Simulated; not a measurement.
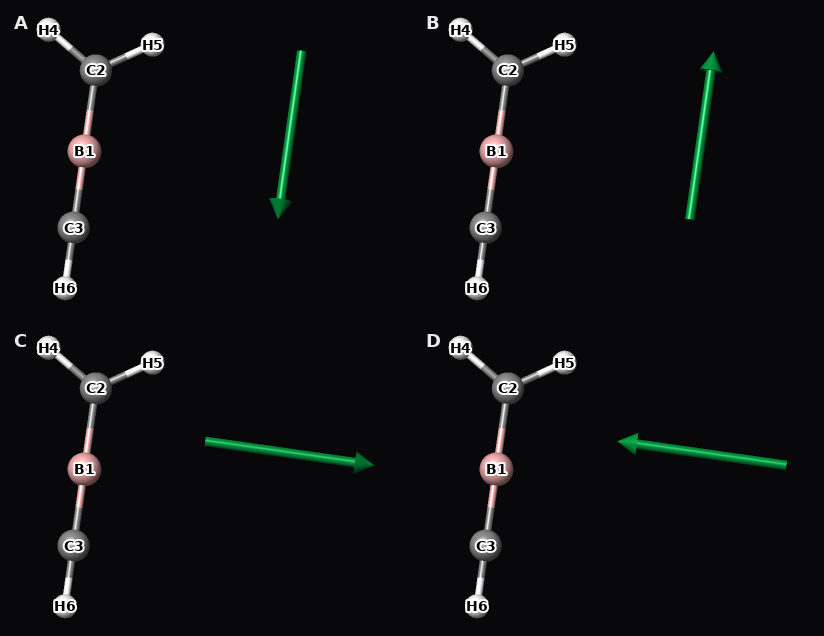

The same molecule four times, each with an arrow. The geometry was computed by an optimisation with PBE0-D4/def2-TZVP. No frequency run is at hand to confirm it as a minimum. Method: RKS PBE0-D4/def2-TZVP.

### Which arrow points along the dipole moment, from the negative to the positive end?

B. The dipole moment is 0.84 D; it points from the side of H6 to the side of H4, H5 (the outermost atoms at the two ends).

Run time: the PBE0-D4/def2-TZVP run behind this (6 atoms in its input) took 11 s of wall time on 2 threads of Intel Xeon Platinum 8259CL. The host was shared, and the program was a development build.
